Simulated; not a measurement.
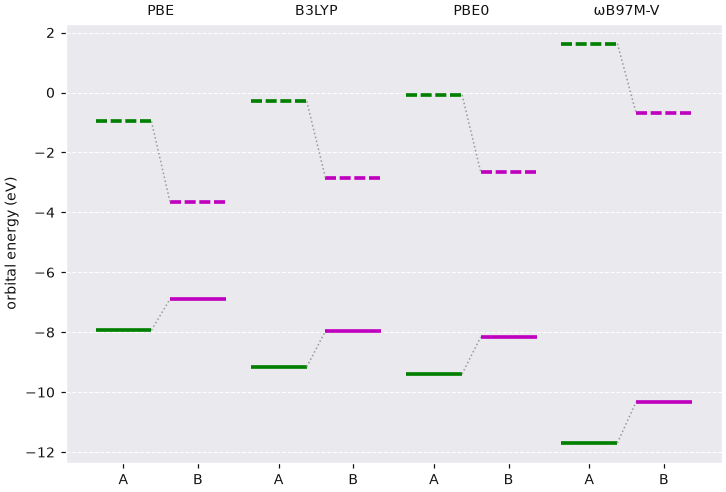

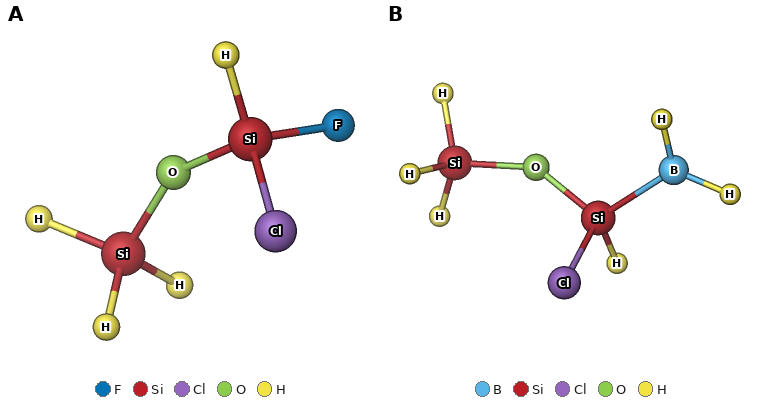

One change: A, Si₂H₄OClF (SMILES F[Si@H](Cl)O[SiH3]), becomes B, BSi₂H₆OCl (SMILES B[Si@@H](Cl)O[SiH3]). F on Si is replaced by BH₂. HOMO (solid) and LUMO (dashed) computed in def2-TZVPP at PBE0-D4/def2-TZVP geometries, both minima by their frequencies, gas phase. Empty levels above zero depend strongly on the basis.

Q: What does the change do to HOMO and LUMO?

A: PBE: the HOMO rises by 1.05 eV, the LUMO falls by 2.70 eV, and the separation goes from 6.97 to 3.23 eV. B3LYP: the HOMO rises by 1.20 eV, the LUMO falls by 2.54 eV, and the separation goes from 8.87 to 5.12 eV. PBE0: the HOMO rises by 1.24 eV, the LUMO falls by 2.57 eV, and the separation goes from 9.32 to 5.51 eV. ωB97M-V: the HOMO rises by 1.37 eV, the LUMO falls by 2.30 eV, and the separation goes from 13.32 to 9.65 eV.

Q: Do the functionals agree on the effect?

A: They agree on the direction for both levels; the HOMO shift lies between 1.05 and 1.37 eV and the LUMO shift between −2.70 and −2.30 eV, while the separations themselves differ by up to 6.4 eV between functionals.

Known limits of this run: one conformer of each flexible molecule.
